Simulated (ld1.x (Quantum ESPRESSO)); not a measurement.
# A PAW potential for rhenium, from input to tests

Task: generate the file, and judge it by its errors in other configurations, its logarithmic derivatives, its ghosts and its cutoff.

The numbers are computed with ld1.x (Quantum ESPRESSO) 7.5 (PBE, scalar-relativistic, spin-unpolarised reference atom).

## (1) Starting point

Typed settings, in words:

```json
{"element": "rhenium (Re, Z = 75)", "type": "PAW", "frozen core": "[Kr] 4d10 4f14", "valence charge": "15", "reference configuration": "5s2 5p6 5d5 6s1.5 6p0 (charge +0.5)", "partial waves": "5s (bound): rcut 1.65, rcutus 2.10 bohr; 6s (bound): rcut 1.65, rcutus 2.10 bohr; 5p (bound): rcut 1.80, rcutus 2.00 bohr; 6p (bound, empty): rcut 1.80, rcutus 2.00 bohr; 5d (bound): rcut 1.75, rcutus 1.85 bohr; 5d channel at 3.6 Ry: rcut 1.75, rcutus 1.85 bohr", "local potential": "all-electron potential smoothed inside 1.60 bohr (lloc = -1)", "core correction": "Bessel-smoothed model core inside 1.25 bohr", "augmentation charge": "BESSEL, radius 1.30 bohr"}
```

The nodes and maxima of the atom's own shells, from an earlier all-electron run, set the scale for the radii.

All-electron outer shells of the reference configuration (PBE, scalar-relativistic, ld1.x):

```
shell  level (eV)  outermost node (bohr)  outermost maximum (bohr)
   4d     -259.06                   0.21                      0.44
   5s      -88.99                   0.52                      0.93
   5p      -50.76                   0.56                      1.06
   4f      -46.04                      –                      0.41
   6s       -9.22                   1.24                      2.51
   5d       -9.03                   0.62                      1.41
   6p       -4.02                   1.48                      3.39
```

## (2) The generation run

Re.in

```
 &input
   title='Re', zed=75., rel=1, dft='PBE', iswitch=3,
   config='[Xe] 4f14 5d5 6s1.5 6p0',
   nld=3, rlderiv=2.30, eminld=-9.0, emaxld=5.0, deld=0.04
 /
 &inputp
   pseudotype=3, lpaw=.true., tm=.true., lloc=-1, rcloc=1.60,
   nlcc=.true., new_core_ps=.true., rcore=1.25,
   which_augfun='BESSEL', rmatch_augfun=1.30,
   file_pseudopw='Re.UPF', file_wfcaegen='ae.wfc', file_wfcncgen='nc.wfc', file_beta='beta', file_chi='chi', file_wfcusgen='us.wfc'
 /
6
5S  1  0   2.00   0.00  1.65  2.10  0.0
6S  2  0   1.50   0.00  1.65  2.10  0.0
5P  2  1   6.00   0.00  1.80  2.00  0.0
6P  3  1   0.00   0.00  1.80  2.00  0.0
5D  3  2   5.00   0.00  1.75  1.85  0.0
5D  3  2   0.00   3.60  1.75  1.85  0.0
 &test
   configts(1)='5s2 5p6 5d5 6s1.5 6p0'
 /
```

Launch:

```bash
$ ld1.x < Re.in > Re.out
```

Output in Re.out (without the banner and most projector matrices):

```text
     Program LD1 v.7.5
     --------------------------- All-electron run ----------------------------

     Re
     scalar relativistic calculation

     atomic number is 75.00
     dft =PBE   lsd =0 sic =0 latt =0  beta=0.20 tr2=1.0E-14
     Exchange-correlation= PBE
                           (   1   4   3   4   0   0   0)
     mesh =1275 r(mesh) = 100.23444 a.u. xmin = -7.00 dx = 0.01250
     1 Ry =  13.60569312 eV, c = 137.03599908

     n l     nl                  e(Ry)          e(Ha)          e(eV)
     1 0     1S 1( 2.00)     -5267.7526     -2633.8763    -71671.4259
     2 0     2S 1( 2.00)      -913.5420      -456.7710    -12429.3724
     2 1     2P 1( 6.00)      -797.1722      -398.5861    -10846.0803
     3 0     3S 1( 2.00)      -211.7130      -105.8565     -2880.5017
     3 1     3P 1( 6.00)      -177.4055       -88.7027     -2413.7246
     4 0     4S 1( 2.00)       -44.3993       -22.1997      -604.0835
     4 1     4P 1( 6.00)       -33.1487       -16.5743      -451.0106
     3 2     3D 1(10.00)      -138.5452       -69.2726     -1885.0038
     5 0     5S 1( 2.00)        -6.5406        -3.2703       -88.9891
     5 1     5P 1( 6.00)        -3.7311        -1.8656       -50.7646
     4 2     4D 1(10.00)       -19.0407        -9.5204      -259.0620
     4 3     4F 1(14.00)        -3.3838        -1.6919       -46.0386
     5 2     5D 1( 5.00)        -0.6635        -0.3317        -9.0273
     6 0     6S 1( 1.50)        -0.6777        -0.3389        -9.2206
     6 1     6P 1( 0.00)        -0.2955        -0.1478        -4.0211

     final scf error:  6.5E-15 reached in  38 iterations

     Etot =  -33384.185965 Ry,  -16692.092983 Ha, -454214.989401 eV

     Ekin =   36900.180451 Ry,   18450.090226 Ha,  502052.531400 eV
     Encl =  -82627.535120 Ry,  -41313.767560 Ha,-1124204.886352 eV
     Eh   =   13003.733447 Ry,    6501.866724 Ha,  176924.806737 eV
     Exc  =    -660.564743 Ry,    -330.282372 Ha,   -8987.441186 eV

     normalization and overlap integrals

     s(1S/1S) =  1.000000  <r> =   0.0180  <r2> =    0.0004  r(max) =   0.0112
     s(2S/2S) =  1.000000  <r> =   0.0762  <r2> =    0.0069  r(max) =   0.0644
     s(2P/2P) =  1.000000  <r> =   0.0683  <r2> =    0.0057  r(max) =   0.0527
     s(3S/3S) =  1.000000  <r> =   0.1974  <r2> =    0.0446  r(max) =   0.1818
     s(3P/3P) =  1.000000  <r> =   0.1979  <r2> =    0.0454  r(max) =   0.1795
     s(4S/4S) =  1.000000  <r> =   0.4405  <r2> =    0.2190  r(max) =   0.4148
     s(4P/4P) =  1.000000  <r> =   0.4686  <r2> =    0.2497  r(max) =   0.4306
     s(3D/3D) =  1.000000  <r> =   0.1792  <r2> =    0.0376  r(max) =   0.1470
     s(5S/5S) =  1.000000  <r> =   1.0358  <r2> =    1.2052  r(max) =   0.9347
     s(5P/5P) =  1.000000  <r> =   1.2081  <r2> =    1.6547  r(max) =   1.0592
     s(4D/4D) =  1.000000  <r> =   0.5000  <r2> =    0.2895  r(max) =   0.4415
     s(4F/4F) =  1.000000  <r> =   0.5805  <r2> =    0.4194  r(max) =   0.4148
     s(5D/5D) =  1.000000  <r> =   1.8901  <r2> =    4.2992  r(max) =   1.4120
     s(6S/6S) =  1.000000  <r> =   2.9597  <r2> =    9.9493  r(max) =   2.5093
     s(6P/6P) =  1.000000  <r> =   4.1511  <r2> =   19.8076  r(max) =   3.3872

     ------------------------ End of All-electron run ------------------------

     --------------------- Generating PAW atomic setup --------------------

      Generating local potential from pseudized AE potential:
      Matching radius rcloc =   1.6000

      Local pseudo, rcloc= 1.580 Estimated cut-off energy=     9.98 Ry

      Computing core charge for nlcc:

       r > 1.26 : true rho core
      Core charge pseudized with two Bessel functions
      Integrated core pseudo-charge :   7.38
      Wfc-us  5S rcutus= 2.080  Estimated cut-off energy=    13.54 Ry
      Wfc-us  6S rcutus= 2.080  Estimated cut-off energy=    27.57 Ry
      Wfc-us  5P rcutus= 1.979  Estimated cut-off energy=    22.04 Ry
      Wfc-us  6P rcutus= 1.979  Estimated cut-off energy=    40.96 Ry
      Wfc-us  5D rcutus= 1.836  Estimated cut-off energy=    33.83 Ry
      Wfc-us  5D rcutus= 1.836  Estimated cut-off energy=    59.26 Ry

     Required augmentation: BESSEL   radius:    1.300000
     Suggested rho cutoff for augmentation:  57.86 Ry

     Estimated PAW energy = -794.509752 Ryd

     The PAW screened D coefficients
     2.41537     6.87255     0.00000     0.00000     0.00000     0.00000
     6.87255     6.72766     0.00000     0.00000     0.00000     0.00000
     0.00000     0.00000     0.36021     1.53654     0.00000     0.00000
     0.00000     0.00000     1.53654     0.80082     0.00000     0.00000
     0.00000     0.00000     0.00000     0.00000     0.23764     0.48568
     0.00000     0.00000     0.00000     0.00000     0.48568     0.11023

     The PAW descreened D coefficients (US)
     5.29606    -0.38679     0.00000     0.00000     0.00000     0.00000
    -0.38679    -2.12564     0.00000     0.00000     0.00000     0.00000
     0.00000     0.00000     3.44030    -1.21213     0.00000     0.00000
     0.00000     0.00000    -1.21213    -1.75851     0.00000     0.00000
     0.00000     0.00000     0.00000     0.00000     0.51232    -0.47208
     0.00000     0.00000     0.00000     0.00000    -0.47208    -2.48258

     ------------------- End of pseudopotential generation -------------------

     [... the all-electron block is printed once more ...]


     Computing logarithmic derivative in   2.31355
     Computing logarithmic derivative in   2.31355
     Computing the partial wave expansion
     R is outside the sphere for l=    0 j= 0.00
     R is outside the sphere for l=    0 j= 0.00
     R is outside the sphere for l=    1 j= 0.00
     R is outside the sphere for l=    1 j= 0.00
     R is outside the sphere for l=    2 j= 0.00
     R is outside the sphere for l=    2 j= 0.00

     ---------------------- Testing the pseudopotential ----------------------

     Re
     scalar relativistic calculation

     atomic number is 75.00   valence charge is 15.00
     dft = SLA  PW   PBX  PBC   lsd =0 sic =0 latt =0  beta=0.20 tr2=1.0E-14
     mesh =1275 r(mesh) = 100.23444 xmin = -7.00 dx = 0.01250

     n l     nl             e AE (Ry)        e PS (Ry)    De AE-PS (Ry)
     1 0     5S   1( 2.00)       -6.54058       -6.54054       -0.00004
     2 1     5P   1( 6.00)       -3.73113       -3.73109       -0.00004
     3 2     5D   1( 5.00)       -0.66349       -0.66348       -0.00002
     2 0     6S   1( 1.50)       -0.67770       -0.67770       -0.00000
     3 1     6P   1( 0.00)       -0.29555       -0.29554       -0.00001

     eps = 1.1E-15  iter =  6

     Etot =  -33384.185965 Ry,  -16692.092983 Ha, -454214.989401 eV
     Etotps =  -794.509758 Ry,    -397.254879 Ha,  -10809.855948 eV

     Ekin =     289.497947 Ry,     144.748974 Ha,    3938.820232 eV
     Encl =    -546.491824 Ry,    -273.245912 Ha,   -7435.400046 eV
     Ehrt =     123.048995 Ry,      61.524497 Ha,    1674.166861 eV
     Ecxc =    -660.564876 Ry,    -330.282438 Ha,   -8987.442995 eV
     (Ecc =     -13.540267 Ry,      -6.770133 Ha,    -184.224712 eV)

     ---------------------- End of pseudopotential test ----------------------
```

Run time: 2.6 s. Hardware: 1 thread of Neoverse-V1, shared host. (Generation and the later configuration tests together.)

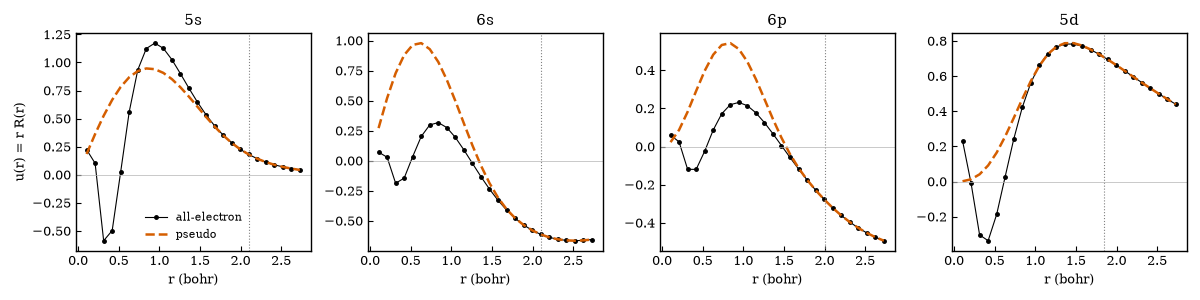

All-electron and pseudo partial waves (5s, 6s, 6p, 5d), with the matching radii dotted. The curves join 26 sampled radii, too few to resolve the innermost nodes.

[end of part 1 of 2]
